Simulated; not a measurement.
# Ga(1−x)Al(x)N (zinc blende start): ordered cells across the composition range

Aim: how do volume, mixing energy and zone-centre response change with x in Ga(1−x)Al(x)N (zinc blende start)?

Calculated with an electronic-structure code; DFT LDA, scalar-relativistic, plane waves, PAW; PAW set soft_1.

**1. The starting structure**

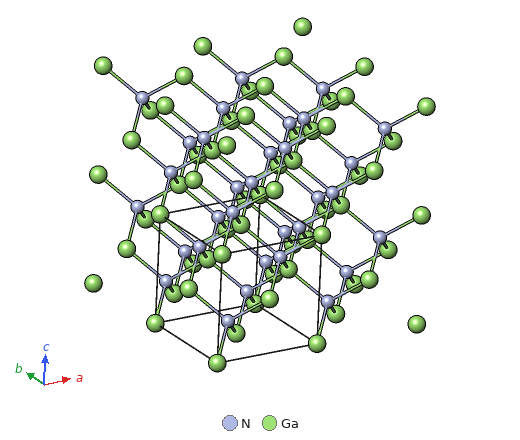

The starting structure, seen from a free direction (nitrogen light blue, gallium green). 2×2×2 cells are drawn. Bonds to atoms that aren't drawn are left out. Some periodic images of atoms are drawn too.

Coordinates:

```xyz
8
Lattice="4.5000 0.0000 0.0000 0.0000 4.5000 0.0000 0.0000 0.0000 4.5000" Properties=species:S:1:pos:R:3 pbc="T T T"
N     1.1250    1.1250    1.1250
N     3.3750    3.3750    1.1250
N     3.3750    1.1250    3.3750
N     1.1250    3.3750    3.3750
Ga    0.0000    0.0000    0.0000
Ga    2.2500    2.2500    0.0000
Ga    2.2500    0.0000    2.2500
Ga    0.0000    2.2500    2.2500
```

**2. First relaxation: x = 0**

The cell for x = 0 and its atoms are relaxed from a typed start.

input.yaml

```yaml
crystal:
  lattice:
    - [4.5, 0.0, 0.0]
    - [0.0, 4.5, 0.0]
    - [0.0, 0.0, 4.5]
  atoms:
    - { symbol: "N", position: [0.25, 0.25, 0.25] }
    - { symbol: "N", position: [0.75, 0.75, 0.25] }
    - { symbol: "N", position: [0.75, 0.25, 0.75] }
    - { symbol: "N", position: [0.25, 0.75, 0.75] }
    - { symbol: Ga, position: [0.0, 0.0, 0.0] }
    - { symbol: Ga, position: [0.5, 0.5, 0.0] }
    - { symbol: Ga, position: [0.5, 0.0, 0.5] }
    - { symbol: Ga, position: [0.0, 0.5, 0.5] }
kpoints:
  mp_grid: { grid: [6, 6, 6] }
hamiltonian:
  xc: lda
  pseudopotentials: { kind: paw, paw: { folder: soft_1 }, xc_functional: pbe }
scf:
  occupations: { method: gaussian, width: 0.02 }
output:
  forces: true
  stress: true
  eigenvalues: true
relax:
  adjacent_minimum: "off"
  f_tol: 0.004
  max_steps: 80
  cell: { stress_tol: 0.04 }
```

Started as:

```bash
dft run input.yaml --threads 4 --pin off --max-ram 16384MiB --backend cpu --events-out ev --progress --plain --runs-dir out
```

Numbers of over 12 decimals in the logs are rounded to 6 here.

Output:

```text
Engine: dft, aarch64-unknown-linux-gnu
Pseudopotentials: kind: paw
Pseudopotential: N, paw, valence charge 5, recommended cutoff 420 eV (normal), soft_1/N.paw
Pseudopotential: Ga, paw, valence charge 13, recommended cutoff 420 eV (normal), soft_1/Ga.paw
Functional definition: SPW92
  exchange = slater_x
  correlation = pw_c
Crystal: 8 atoms, lattice volume = 91.125 Å³
[...]
cell:  # Å, volume = 88.4303 Å³
    - [4.455199, 0, 0]
    - [0, 4.455199, 0]
    - [0, 0, 4.455199]
  atoms:
    - { symbol: N, position: [0.25, 0.25, 0.25] }
    - { symbol: N, position: [0.750000, 0.750000, 0.25] }
    - { symbol: N, position: [0.750000, 0.25, 0.750000] }
    - { symbol: N, position: [0.25, 0.750000, 0.750000] }
    - { symbol: Ga, position: [0, 0, 0] }
    - { symbol: Ga, position: [0.5, 0.5, 0] }
    - { symbol: Ga, position: [0.5, 0, 0.5] }
    - { symbol: Ga, position: [0, 0.5, 0.5] }
[key lines of the parts left out:]
SCF converged after 4 iterations
Free energy (F): -16328.351153 eV
Fermi energy:    10.786293 eV
P = ⅓ Tr σ = -0.0005 GPa (-0.005 kbar)
```

The job ended after 16 s (4 threads of Arm Neoverse V1, shared host; peak memory 0.4 GiB; 62 s of CPU time).

Step by step:

```csv
step,energy less that of the first step (eV),largest force component (eV/Å),pressure (GPa),volume (Å³)
1,0.0000,0.0000,-5.68,91.12
2,-0.0448,0.0000,-2.28,89.48
3,-0.0546,0.0000,0.12,88.42
4,-0.0545,0.0000,0.00,88.47
5*,-0.0491,0.0000,-0.09,88.47
6,-0.0492,0.0000,0.00,88.43
7*,-0.0492,0.0000,0.00,88.43
```

Relaxation steps marked * repeat the geometry before them on a plane-wave basis chosen anew for their cell, so energy and pressure can jump there.

The run keeps the 96 symmetry operations that it works with, so distortions that break them were not tested.

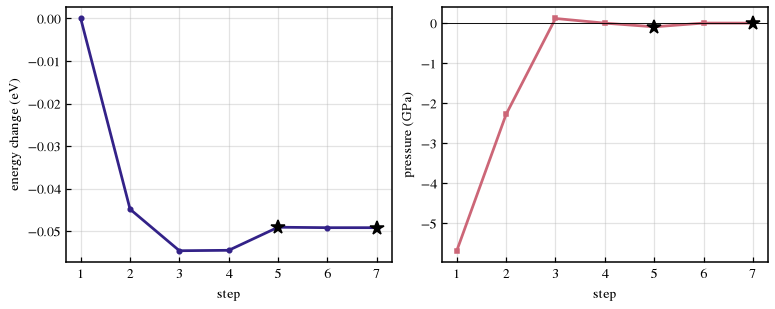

Energy and pressure along the relaxation. Stars mark steps on a basis chosen anew.

```csv
"conventional cell, symmetrised",before,after,change
a (Å),4.500,4.455,-1.0 %
b (Å),4.500,4.455,-1.0 %
c (Å),4.500,4.455,-1.0 %
volume (Å³/atom),11.39,11.05,-3.0 %
```

Final coordinates:

```
N Ga
1.0
     4.45520    0.00000    0.00000
     0.00000    4.45520    0.00000
     0.00000    0.00000    4.45520
N Ga
4 4
Cartesian
  1.1138 1.1138 1.1138
  3.3414 3.3414 1.1138
  3.3414 1.1138 3.3414
  1.1138 3.3414 3.3414
  0.0000 0.0000 0.0000
  2.2276 2.2276 0.0000
  2.2276 0.0000 2.2276
  0.0000 2.2276 2.2276
```

Numbers from this step:

```yaml
pressure: -4.57e-4 GPa
gap_on_the_k_mesh: 1.961 eV
volume_per_atom: 11.05 Å³
```

The relaxation ends at 11.05 Å³/atom.

The cell shrank by 3.0 % in volume.

**3. A member of the series: x = 0**

The relaxation for x = 0 is finished with tight tolerances.

input.yaml, the sections that differ from step 2:

```yaml
crystal:
  lattice:
    - [4.455198988, 0.0, 0.0]
    - [0.0, 4.455198988, 0.0]
    - [0.0, 0.0, 4.455198988]
  atoms:
    - { symbol: "N", position: [0.25, 0.25, 0.25] }
    - { symbol: "N", position: [0.75, 0.75, 0.25] }
    - { symbol: "N", position: [0.75, 0.25, 0.75] }
    - { symbol: "N", position: [0.25, 0.75, 0.75] }
    - { symbol: Ga, position: [0.0, 0.0, 0.0] }
    - { symbol: Ga, position: [0.5, 0.5, 0.0] }
    - { symbol: Ga, position: [0.5, 0.0, 0.5] }
    - { symbol: Ga, position: [0.0, 0.5, 0.5] }
scf:
  occupations: { method: fixed }
relax:
  adjacent_minimum: "off"
  f_tol: 0.001
  max_steps: 60
  cell: { stress_tol: 0.01 }
# kpoints, hamiltonian, output: as in step 2
```

Output:

```text
[...]
Crystal: 8 atoms, lattice volume = 88.430 Å³
Basis set: ecut = 420 eV, 1743 PW (Γ)
Bands: 44, of which v1, the nominal top of the filled ones, is band 36 counted from 1 (35 counted from 0)
Symmetry: 96 space group operations
[...]
k-points: 20 of 216 (time reversal used)
[...]
- [4.455198988, 0.0, 0.0]
    - [0.0, 4.455198988, 0.0]
    - [0.0, 0.0, 4.455198988]
  atoms:
    - { symbol: N, position: [0.25, 0.25, 0.25] }
    - { symbol: N, position: [0.75, 0.75, 0.25] }
    - { symbol: N, position: [0.75, 0.25, 0.75] }
    - { symbol: N, position: [0.25, 0.75, 0.75] }
    - { symbol: Ga, position: [0.0, 0.0, 0.0] }
    - { symbol: Ga, position: [0.5, 0.5, 0.0] }
    - { symbol: Ga, position: [0.5, 0.0, 0.5] }
    - { symbol: Ga, position: [0.0, 0.5, 0.5] }
[key lines of the parts left out:]
SCF converged after 6 iterations
Free energy (F): -16328.351153 eV
Fermi energy:    9.805550 eV
P = ⅓ Tr σ = -0.0004 GPa (-0.004 kbar)
```

Elapsed: 5.6 s, on 4 threads; peak memory 0.38 GiB.

Little changed from the start: no atom moved by 0.005 Å and no cell edge by 0.1 %.

The forces vanish by symmetry.

**4. Zone-centre modes of the member: x = 0**

The zone-centre modes follow for x = 0, with the response to a field. This cell is a multiple of the primitive cell of the parent lattice, whose zone-edge modes fold onto its centre.

Changes to input.yaml since step 3:

```diff
@@ -22,9 +22,6 @@
 output:
-  forces: true
-  stress: true
   eigenvalues: true
-relax:
-  adjacent_minimum: "off"
-  f_tol: 0.001
-  max_steps: 60
-  cell: { stress_tol: 0.01 }
+phonons:
+  method: dfpt
+  dielectric: true
+  rigid_motions: translations
```

Output:

```text
[...]
Crystal: 8 atoms, lattice volume = 88.430 Å³
Basis set: ecut = 420 eV, 1743 PW (Γ), exchange–correlation on 60×60×60 points (8 copies of the dense FFT grid, shifted against one another)
Bands: 44, of which v1, the nominal top of the filled ones, is band 36 counted from 1 (35 counted from 0)
Symmetry: 96 space group operations
k-points: 68 of 216 (irreducible under 2 space group operations, time reversal used)
[...]
SCF iter   1: F=—  HF=-16330.925029 eV  |F-HF|=—  |Δ(HF+E_count)|=         —  Δρ=1.07e-1  dr2=8.84e0  ethr=3.10e-3  ⟨swp⟩=4.5  Hψ=8700  notcnv=0  defer=274
[...]
SCF iter  10: F=-16328.351156 eV  HF=-16328.351156 eV  |F-HF|=0.00e0  |Δ(HF+E_count)|=  1.11e-10  Δρ=1.89e-7  dr2=3.56e-11  ethr=1.00e-12  ⟨swp⟩=11.5  Hψ=16199  notcnv=0
SCF 1 converged in 10 iterations: F = -16328.351156 eV  dr2 = 3.56e-11
[...]
DFPT response loops at Γ: preconditioner auto → Resta (q_TF=auto, 2.636 Å⁻¹)  ε∞=5.5 (no band partly filled); β = 1.00, the filter's whole step (`scf.mixing.beta` (0.50) is not read by the response loops at its default; to damp them type it under 1.00, their step now; it binds the ground state too); Broyden in place of MSR1
── the response to a field inside a basis, on 6×6×6 k-points: an SCF that follows is theirs, and a resumed run solves both again ──
Bands: 37, of which v1, the nominal top of the filled ones, is band 36 counted from 1 (35 counted from 0)
k-points: 10 of 216 (time reversal used)
[...]
Eigensolver: Dense (10 Hₖ)
SCF iter   1: F=—  HF=-16328.251197 eV  |F-HF|=—  |Δ(HF+E_count)|=         —  Δρ=4.53e-4  dr2=5.36e-5  ethr=1.00e-1
[...]
SCF iter   4: F=-16328.251192 eV  HF=-16328.251192 eV  |F-HF|=9.19e-9  |Δ(HF+E_count)|=   7.19e-7  Δρ=1.36e-5  dr2=8.98e-8  ethr=3.32e-9
SCF 1 converged in 4 iterations: F = -16328.251192 eV  dr2 = 8.98e-8
[...]
WARN: field response: ε∞ stands inside a basis, on 6×6×6 points; the force constants stand on the 6×6×6 k-mesh, whose period is 10.93 times the interband length at k = (0.0000, 0.0000, 0.0000), direct gap 1.961 eV, under 14: take them and everything formed from them as unconverged, and compare with a denser kpoints.mp_grid
SCF converged after 10 iterations
Free energy (F): -16328.351156 eV
[...]
Internal energy: -16328.351156 eV  (E = F + TS)
E sigma→0 (E₀):  -16328.351156 eV
Fermi energy:    9.805551 eV
[...]
--- Band table (eV; the first three rows and the last of 68) ---
  k-point 0: bands = [... 32 lower, 6.9497, 9.8056, 9.8056, 9.8056, 11.7668, 13.0736, 13.0736, 13.0736, ... 4 higher]
  k-point 1: bands = [... 32 lower, 7.1106, 9.0006, 9.5676, 9.5676, 12.5898, 13.3386, 13.6852, 13.6852, ... 4 higher]
  k-point 2: bands = [... 32 lower, 7.5659, 7.7026, 8.9671, 8.9671, 13.8093, 14.0083, 15.0655, 15.0655, ... 4 higher]
  k-point 67: bands = [... 32 lower, 8.7811, 8.7811, 8.7811, 8.7811, 14.5787, 14.5787, 14.5787, 14.5787, ... 4 higher]
--- Phonons (Γ-DFPT): 2 representative perturbations + reference, on 68 of 216 k-points (Σ response iterations 7) ---
  k mesh reduced under 2 symmetry operations, with k and −k counted as one. Each operation leaves every solved perturbation unchanged. A smaller set is not considered because the run solves the response to a homogeneous field
  ASR residual: 8.311e-5 → 0.000e0 eV/Å²; symmetrization residual: 2.165e-6 eV/Å²
  ASR residual per site (eV/Å²): 8.31e-5 8.31e-5 8.31e-5 8.31e-5 8.33e-7 8.33e-7 8.33e-7 8.33e-7
  Γ frequencies (cm⁻¹): 0.00 0.00 0.00 193.35 193.35 193.35 193.35 193.35 193.35 346.74 346.74 346.74 552.52 552.52 552.52 615.83 615.83 615.83 615.83 615.83 615.83 688.59 688.59 688.59
  ε∞ (high-frequency dielectric tensor):
        5.757372     0.000000    -0.000000
        0.000000     5.757372     0.000000
       -0.000000     0.000000     5.757372
  ε⁰ (static dielectric tensor: ions relaxed, cell fixed):
       10.089409    -0.000000    -0.000000
       -0.000000    10.089409     0.000000
       -0.000000     0.000000    10.089409
  ε⁰ − ε∞ (ionic part):
        4.332037    -0.000000    -0.000000
       -0.000000     4.332037     0.000000
       -0.000000     0.000000     4.332037
  softest optical mode at Γ: 193.35 cm⁻¹; the repairs (sum rule, projections) moved no ω² at Γ by more than (1.62 cm⁻¹)²
  Born effective charges Z* (e; rows j = field, columns β = displacement):
    site 0:
        -2.63253    0.00000   -0.00000
        -0.00000   -2.63253    0.00000
        -0.00000    0.00000   -2.63253
    site 1:
        -2.63253   -0.00000   -0.00000
        -0.00000   -2.63253   -0.00000
         0.00000    0.00000   -2.63253
    site 2:
        -2.63253   -0.00000   -0.00000
         0.00000   -2.63253    0.00000
        -0.00000    0.00000   -2.63253
    site 3:
        -2.63253    0.00000   -0.00000
        -0.00000   -2.63253    0.00000
        -0.00000    0.00000   -2.63253
    site 4:
         2.63253    0.00000    0.00000
         0.00000    2.63253   -0.00000
         0.00000   -0.00000    2.63253
    site 5:
         2.63253    0.00000    0.00000
         0.00000    2.63253   -0.00000
         0.00000   -0.00000    2.63253
    site 6:
         2.63253    0.00000    0.00000
         0.00000    2.63253   -0.00000
         0.00000   -0.00000    2.63253
    site 7:
         2.63253    0.00000    0.00000
         0.00000    2.63253   -0.00000
         0.00000   -0.00000    2.63253
  Z* charge neutrality: 2.941e-3 e pre-enforcement
  solved inside a basis spanned on kpoints, on 6×6×6 k-points, its susceptibility summed on 10×10×10: ε∞ is read to err by 2.3e-2, Z* by 1.5e-2 e (field_mesh: kpoints solves on kpoints); Z* is corrected for what the basis lacks
  optical modes at Γ without the LO–TO term, one row a degenerate level:
      ω (cm⁻¹)  modes    IR ((D/Å)²/amu)
        193.35      6             0.0000
        346.74      3             0.0000
        552.52      3           164.4939
        615.83      6             0.0000
        688.59      3             0.0000
  optical modes at Γ + LO–TO along q̂ = [1.0000, 0.0000, 0.0000]:
      ω (cm⁻¹)  modes    IR ((D/Å)²/amu)
        193.35      6             0.0000
        346.74      3             0.0000
[...]
optical modes at Γ + LO–TO along q̂ = [0.0000, 1.0000, 0.0000]:
      ω (cm⁻¹)  modes    IR ((D/Å)²/amu)
        193.35      6             0.0000
        346.74      3             0.0000
        552.52      2           109.6626
        615.83      6             0.0000
        688.59      3             0.0000
        731.42      1            54.8313
  optical modes at Γ + LO–TO along q̂ = [0.0000, 0.0000, 1.0000]:
      ω (cm⁻¹)  modes    IR ((D/Å)²/amu)
        193.35      6             0.0000
        346.74      3             0.0000
        552.52      2           109.6626
        615.83      6             0.0000
        688.59      3             0.0000
        731.42      1            54.8313
```

It took 65 s on 4 threads; peak memory 1.4 GiB.

In the SCF lines HF is the Harris–Foulkes energy and dr2 the Hartree energy of the density residual, in eV; the loop may stop once dr2 is under the threshold and the program's other checks hold. Hψ counts applications of the Hamiltonian.

Numbers from this step:

```yaml
sum_rule_residual_before_enforcement: 8.31e-5 eV/Å²
miss_of_the_charge_sum_rule: 0.002941 e
estimated_error_of_the_dielectric_tensor: 0.02284
estimated_error_of_the_born_charges: 0.01498 e
mean_high_frequency_dielectric_constant: 5.757
largest_born_charge_third_of_the_trace: -2.632 e
mean_static_dielectric_constant: 10.09
top_of_the_zone_centre_spectrum_with_the_field: 731.4 cm⁻¹
highest_mode_at_the_zone_centre_of_this_cell_no_lo_to_term: 688.6 cm⁻¹
lowest_mode_at_the_zone_centre_of_this_cell_translations_apart: 193.3 cm⁻¹
```

Without the LO-TO term. Patterns of degenerate modes are one choice out of their space. The modes at Γ (shares of kinetic energy by element, %):

```csv
mode,frequency (cm⁻¹),N %,Ga %
1,0.0,17,83
2,0.0,17,83
3,0.0,17,83
4,193.3,7,93
5,193.3,7,93
6,193.3,7,93
7,193.3,7,93
8,193.3,7,93
9,193.3,7,93
10,346.7,0,100
11,346.7,0,100
12,346.7,0,100
13,552.5,83,17
14,552.5,83,17
15,552.5,83,17
16,615.8,93,7
17,615.8,93,7
18,615.8,93,7
19,615.8,93,7
20,615.8,93,7
21,615.8,93,7
22,688.6,100,0
23,688.6,100,0
24,688.6,100,0
```

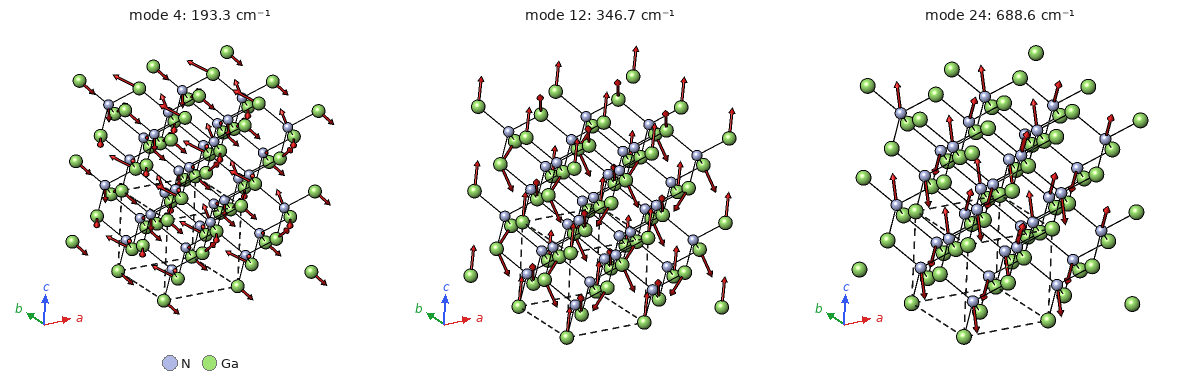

Displacement patterns of modes 4, 12 and 24 at Γ; arrows are exaggerated. Bonds to atoms that aren't drawn are left out. 2×2×2 cells are drawn. Some periodic images of atoms are drawn too.

Levels of the cell without the LO-TO term. Lines of the infrared spectrum (strongest = 100):

```csv
position (cm⁻¹),relative intensity
193,0.0
347,0.0
552,100
616,0.0
689,0.0
```

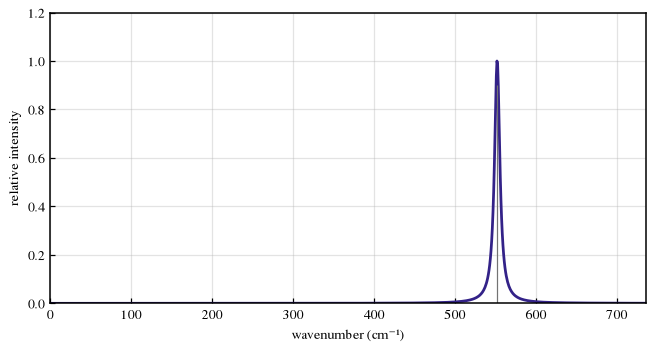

The infrared spectrum, broadened with Lorentzians of width 8 cm⁻¹; bars mark the lines.

Without the field, and with the three translations set apart, the lowest mode of the cell is real, 193 cm⁻¹, and the highest lies at 688.6 cm⁻¹.

The log warns of the k mesh: “the force constants stand on the 6×6×6 k-mesh, whose period is 10.93 times the interband length at k = (0.0000, 0.0000, 0.0000), direct gap 1.961 eV, under 14: take them and everything formed from them as unconverged”. So the frequencies of this run count as unconverged too.

**5. First relaxation: x = 1**

The cell for x = 1 and its atoms are relaxed from a typed start.

System of this step: AlN. It takes space group F-43m (No. 216, cubic). The conventional cell has a = 4.380 Å, b = 4.380 Å, c = 4.380 Å, α = 90.00°, β = 90.00°, γ = 90.00°. N has 4 Al at 1.90 Å nearest. Nearest to Al lie 4 N at 1.90 Å. Farther neighbours and most contacts between anions are not listed.

input.yaml

```yaml
crystal:
  lattice:
    - [4.38, 0.0, 0.0]
    - [0.0, 4.38, 0.0]
    - [0.0, 0.0, 4.38]
  atoms:
    - { symbol: "N", position: [0.25, 0.25, 0.25] }
    - { symbol: "N", position: [0.75, 0.75, 0.25] }
    - { symbol: "N", position: [0.75, 0.25, 0.75] }
    - { symbol: "N", position: [0.25, 0.75, 0.75] }
    - { symbol: Al, position: [0.0, 0.0, 0.0] }
    - { symbol: Al, position: [0.5, 0.5, 0.0] }
    - { symbol: Al, position: [0.5, 0.0, 0.5] }
    - { symbol: Al, position: [0.0, 0.5, 0.5] }
kpoints:
  mp_grid: { grid: [6, 6, 6] }
hamiltonian:
  xc: lda
  pseudopotentials: { kind: paw, paw: { folder: soft_1 }, xc_functional: pbe }
scf:
  occupations: { method: gaussian, width: 0.02 }
output:
  forces: true
  stress: true
  eigenvalues: true
relax:
  adjacent_minimum: "off"
  f_tol: 0.004
  max_steps: 80
  cell: { stress_tol: 0.04 }
```

Output:

```text
[...]
Crystal: 8 atoms, lattice volume = 84.028 Å³
Basis set: ecut = 420 eV, 1647 PW (Γ)
Bands: 24, of which v1, the nominal top of the filled ones, is band 16 counted from 1 (15 counted from 0)
Symmetry: 96 space group operations
[...]
k-points: 20 of 216 (time reversal used)
[...]
cell:  # Å, volume = 81.8663 Å³
    - [4.342118, 0, 0]
    - [0, 4.342118, 0]
    - [0, 0, 4.342118]
  atoms:
    - { symbol: N, position: [0.25, 0.25, 0.25] }
    - { symbol: N, position: [0.75, 0.75, 0.25] }
    - { symbol: N, position: [0.75, 0.25, 0.75] }
    - { symbol: N, position: [0.25, 0.75, 0.75] }
    - { symbol: Al, position: [0, 0, 0] }
    - { symbol: Al, position: [0.5, 0.5, 0] }
    - { symbol: Al, position: [0.5, 0, 0.5] }
    - { symbol: Al, position: [0, 0.5, 0.5] }
[key lines of the parts left out:]
SCF converged after 3 iterations
Free energy (F): -3559.245021 eV
Fermi energy:    8.480247 eV
P = ⅓ Tr σ = -0.0031 GPa (-0.031 kbar)
```

Wall time 7.5 s (4 threads); peak memory 0.34 GiB.

Step by step:

```csv
step,energy less that of the first step (eV),largest force component (eV/Å),pressure (GPa),volume (Å³)
1,0.0000,0.0000,-5.21,84.03
2,-0.0295,0.0000,-2.58,82.92
3,-0.0403,0.0000,0.09,81.87
4,-0.0402,0.0000,0.00,81.91
5*,-0.0360,0.0000,-0.11,81.91
6,-0.0361,0.0000,0.00,81.87
7*,-0.0361,0.0000,0.00,81.87
```

Relaxation steps marked * repeat the geometry before them on a plane-wave basis chosen anew for their cell, so energy and pressure can jump there.

Forces are held to the 96 operations that the run works with; a distortion that breaks them can't arise in this run.

```csv
"conventional cell, symmetrised",before,after,change
a (Å),4.380,4.342,-0.9 %
b (Å),4.380,4.342,-0.9 %
c (Å),4.380,4.342,-0.9 %
volume (Å³/atom),10.50,10.23,-2.6 %
```

The relaxed structure:

```xyz
8
Lattice="4.3421 0.0000 0.0000 0.0000 4.3421 0.0000 0.0000 0.0000 4.3421" Properties=species:S:1:pos:R:3 pbc="T T T"
N     1.0855    1.0855    1.0855
N     3.2566    3.2566    1.0855
N     3.2566    1.0855    3.2566
N     1.0855    3.2566    3.2566
Al    0.0000    0.0000    0.0000
Al    2.1711    2.1711    0.0000
Al    2.1711    0.0000    2.1711
Al    0.0000    2.1711    2.1711
```

The relaxation ends at 10.23 Å³/atom.

(Continued in part 2 of 2.)

[Logs are printed without paths, hosts, clocks, repeated set-up lines and the standing remarks that a program may print on its own settings, such as how far it seeks lower states.]

[Hosts, paths, dates, database ids (printed as entryN), source tags and the programs' standing remarks are cut or masked in the printed files.]
